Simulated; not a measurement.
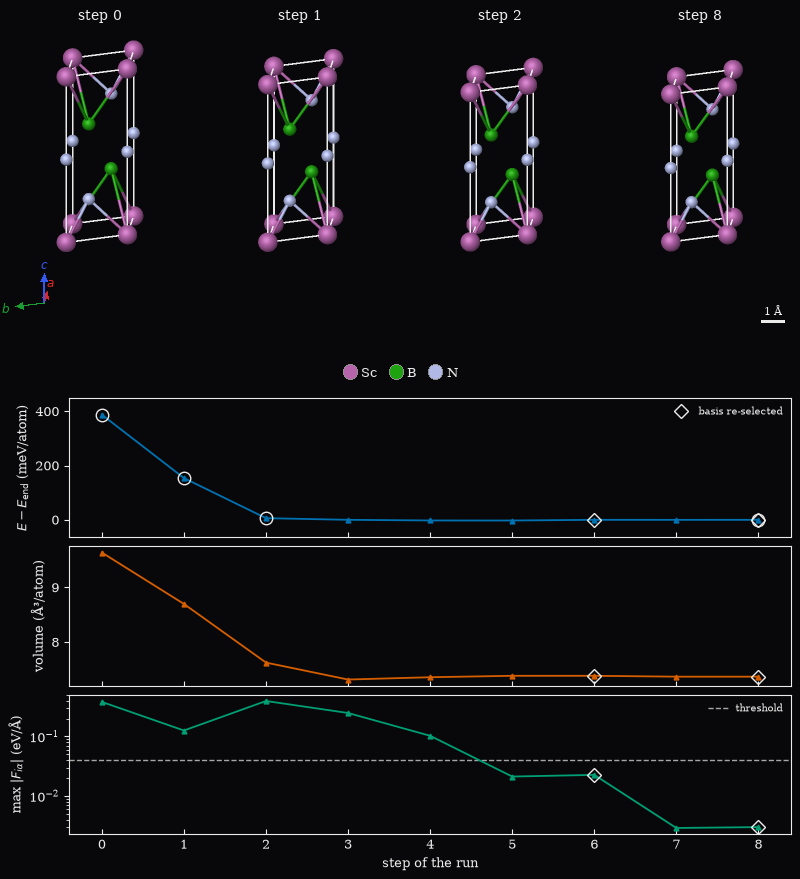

Frames of a relaxation of solid ScB₂N₃ (a generated structure, set up in P-3m1) (coarse preliminary run), marked on the history of the run. The picture is a ball-and-stick view of the cell of the calculation, seen from a free direction.

The calculation used DFT PBE, scalar-relativistic, plane waves, PAW. (plane-wave cutoff 420 eV; k-point mesh 6 × 6 × 2; occupations gaussian; smearing width 0.1 eV; no spin polarisation; cell and atoms relaxed; force threshold 0.04 eV/Å; at most 70 steps)

**Describe the path.**

After 6 accepted moves (8 points after the start) the energy has fallen by 388 meV per atom. The largest force component goes from 0.38 to 0.003 eV/Å. Pressure: −41.47 GPa at the start and 0.00 GPa at the end. At 2 points the geometry stayed and the basis and grid were re-selected for the new cell (energy shift of 2.5 meV per atom at most each time). The largest moves relative to the cell, 0.035 Å, are those of N atoms. By element the largest moves are N 0.035 Å, B 0.016 Å. Sc stays in place. The volume changes by −23.5 %, with a = b 2.964 → 2.745 Å (−7.4 %), c 7.604 → 6.775 Å (−10.9 %). Among the contacts that change: B–Sc 3.089 → 2.799 Å, Sc–Sc 2.964 → 2.745 Å, N–Sc 2.331 → 2.145 Å. The space group stays P-3m1 (No. 164). The run took 25 s on 1 thread of Arm Neoverse N1, with other jobs on the host, peak memory 0.32 GiB. Energy changes below include the shifts from bases selected anew. From step 0 to 1: volume −9.8 %, energy −234 meV per atom. From step 1 to 2: B atoms move most (0.02 Å), volume −12.3 %, energy −148 meV per atom. From step 2 to 8: N atoms move most (0.02 Å), volume −3.4 %, energy −6.1 meV per atom.

```json
{"step": "0", "E − E(0), meV/atom": "0.00", "largest force component, eV/Å": "0.3801", "pressure, GPa": "-41.47", "volume, Å³/atom": "9.639", "note": ""}
{"step": "1", "E − E(0), meV/atom": "-233.67", "largest force component, eV/Å": "0.1260", "pressure, GPa": "-31.28", "volume, Å³/atom": "8.699", "note": ""}
{"step": "2", "E − E(0), meV/atom": "-381.47", "largest force component, eV/Å": "0.3942", "pressure, GPa": "-7.71", "volume, Å³/atom": "7.626", "note": ""}
{"step": "3", "E − E(0), meV/atom": "-387.56", "largest force component, eV/Å": "0.2478", "pressure, GPa": "2.36", "volume, Å³/atom": "7.316", "note": ""}
{"step": "4", "E − E(0), meV/atom": "-389.97", "largest force component, eV/Å": "0.1027", "pressure, GPa": "0.96", "volume, Å³/atom": "7.359", "note": ""}
{"step": "5", "E − E(0), meV/atom": "-390.10", "largest force component, eV/Å": "0.0213", "pressure, GPa": "-0.06", "volume, Å³/atom": "7.385", "note": ""}
{"step": "6", "E − E(0), meV/atom": "-387.57", "largest force component, eV/Å": "0.0227", "pressure, GPa": "-0.60", "volume, Å³/atom": "7.385", "note": "same geometry, new basis"}
{"step": "7", "E − E(0), meV/atom": "-387.67", "largest force component, eV/Å": "0.0029", "pressure, GPa": "0.00", "volume, Å³/atom": "7.369", "note": ""}
{"step": "8", "E − E(0), meV/atom": "-387.59", "largest force component, eV/Å": "0.0030", "pressure, GPa": "0.00", "volume, Å³/atom": "7.369", "note": "same geometry, new basis"}
```

Limits of the set-up: the k-point mesh may be coarse for a cell with partly filled bands.
